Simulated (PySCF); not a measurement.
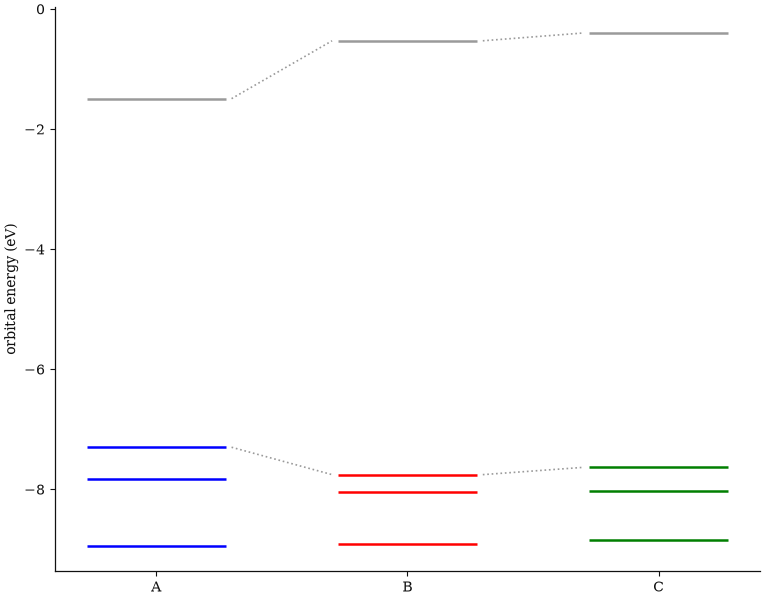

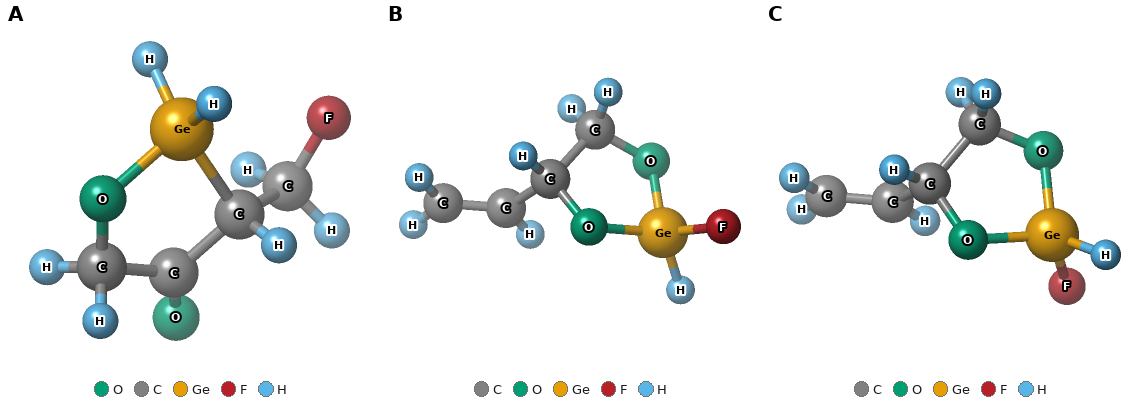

Related molecules: A is C₄H₇FGeO₂, SMILES O=C1C[O][GeH2][C@@H]1CF, singlet; B is C₄H₇FGeO₂, SMILES C=C[C@@H]1C[O][Ge@@H]([F])[O]1, singlet; C is C₄H₇FGeO₂, SMILES C=C[C@@H]1C[O][Ge@H]([F])[O]1, singlet. Frontier orbital energies, B3LYP/def2-SVPD in PySCF, at a GFN2-xTB geometry (no frequency check); drawn are at most three filled levels and, in grey, the LUMO with any level within 0.03 eV of it; dotted lines join the HOMOs and the LUMOs.

Question: What does the change do to the frontier levels?

Answer: From A to B the HOMO falls by 0.46 eV and the LUMO rises by 0.96 eV, so the separation goes from 5.81 to 7.23 eV. From A to C the HOMO falls by 0.33 eV and the LUMO rises by 1.09 eV, so the separation goes from 5.81 to 7.23 eV.

Caveats, for all or some of the runs: one conformer of a flexible molecule; the tight-binding geometry is rougher than a DFT one and adds to the error.

Timing: 3 timed runs behind this (TDDFT B3LYP/def2-SVPD; inputs of 15 atoms) took 1.7 min of wall time each, on one thread of Arm Neoverse N1. The hosts were shared with other jobs, which can slow a run.
